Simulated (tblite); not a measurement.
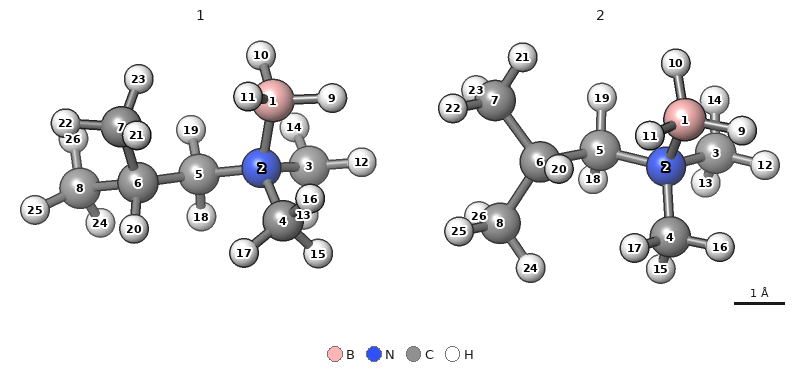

Two geometries of C6H18BN, drawn at one scale. One is the start of a relaxation, the other its converged end. The picture is a ball-and-stick view, seen from a free direction.

The calculation used GFN2-xTB geometry optimisation, gas phase in tblite. 

Question: Which one is relaxed?

Answer: Structure 2 is the relaxed one. After 237 geometry steps the energy has fallen by 117.0 kJ/mol. The largest move after the best rigid fit is that of H21, 2.20 Å. By element the largest moves are H 2.20 Å, C 1.11 Å, B 0.71 Å, N 0.11 Å. Some distances before and after: B1–N2 1.541 → 1.655 Å, N2–C5 1.398 → 1.474 Å, C5–C6 1.472 → 1.538 Å, C8–H24 1.141 → 1.088 Å. Bond angles that change, for instance: C6–C8–H24 103.2° → 111.7°, C5–C6–H20 116.8° → 108.5°, H25–C8–H26 115.5° → 108.0°. Among other motions, groups turn about C5–C6 by about 75°, N2–C4 by about 45°, C6–C7 by about 30°.

Run time: the GFN2-xTB geometry optimisation behind this (26 atoms in its input) took 1.5 s (wall time) on one thread of Arm Neoverse V2, with a peak memory of 0.18 GiB. The host was shared with other jobs, which can slow a run.
